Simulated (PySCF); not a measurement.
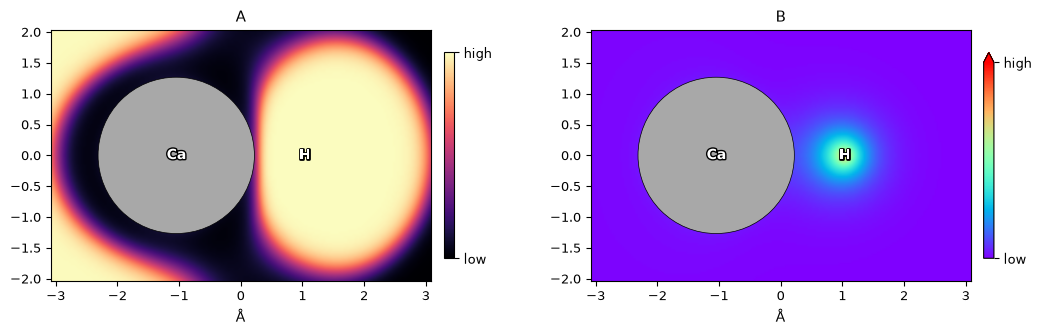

CaH (charge −1): 2 fields on a plane that holds the molecular axis, with unlabelled colour scales. Grey discs cover the atomic cores.

Level of theory: PBE0/def2-SVPD, non-relativistic Hamiltonian with scalar-relativistic core potentials where named, at a bond length of 2.090 Å in PySCF 2.14.0.

Match the panels to the quantities (electron density and electron localisation function).

Answer. Panel A: electron localisation function. Panel B: electron density. From the grid: Ca–H (2.09 Å): ρ at the midpoint is about 0.37 e/Å³; the ELF climbs to about 1 towards the hydrogen.
